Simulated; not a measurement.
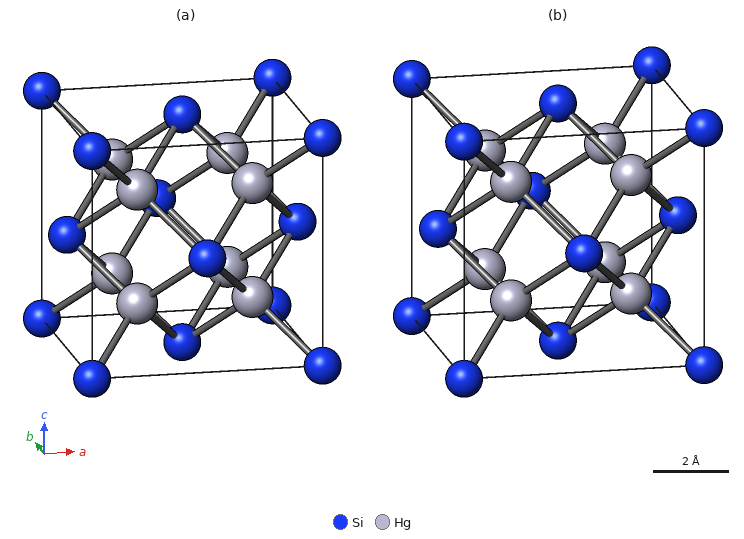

The structure of crystalline SiHg2 (built on the fluorite_225 type) (coarse preliminary run) before (left) and after (right) a relaxation, at one scale.

A ball-and-stick model of the conventional cell (4 times the calculation's cell), seen slightly off an axis. Lengths and directions refer to the drawn axes.

Case: fluorite type (Fm-3m, No. 225).

All numbers below come from DFT PBE, scalar-relativistic, plane waves, PAW.

The input:
```yaml
crystal:
  lattice:
    - [0.0, 3.1692164882, 3.1692164882]
    - [3.1692164882, 0.0, 3.1692164882]
    - [3.1692164882, 3.1692164882, 0.0]
  atoms:
    - { symbol: Si, position: [0.0, 0.0, 0.0] }
    - { symbol: Hg, position: [0.25, 0.25, 0.25] }
    - { symbol: Hg, position: [0.75, 0.75, 0.75] }
basis:
  ecutwfc: 420
kpoints:
  mp_grid: { grid: [6, 6, 6] }
hamiltonian:
  xc: pbe
scf:
  occupations: { method: gaussian, width: 0.1 }
  lower_state_search: "off"
output:
  forces: true
  stress: true
  eigenvalues: true
relax:
  adjacent_minimum: "off"
  f_tol: 0.04
  max_steps: 70
  cell: { stress_tol: 0.4 }
```

Launched with:
```bash
dft run input.yaml --threads 1 --pin off --max-ram 2560MiB --backend cpu --events-out ev --progress --plain --runs-dir out
```

Describe what moved and what it gained.

Over 2 accepted moves (3 points after the start) the energy falls by 53.8 meV per atom. All forces vanish by symmetry, so only the cell relaxes. The pressure goes from 7.55 to −0.32 GPa. The SCF was repeated once at an unchanged geometry on a basis and grid sized afresh for the cell, which shifted the energy by 0.7 meV per atom at most. The atoms keep their places relative to the cell (all moves are under 0.005 Å). The volume changes by +12.9 %, with a = b = c 6.338 → 6.600 Å (+4.1 %). Some distances before and after: Si1–Hg2 2.745 → 2.858 Å. The space group stays Fm-3m (No. 225).

Cost: the PBE cell relaxation behind this (3 atoms in its input) took 6.3 s of wall time on one thread of Intel Xeon 6975P-C (Granite Rapids), with a peak memory of 0.37 GiB. The host was shared, and the program was a development build.
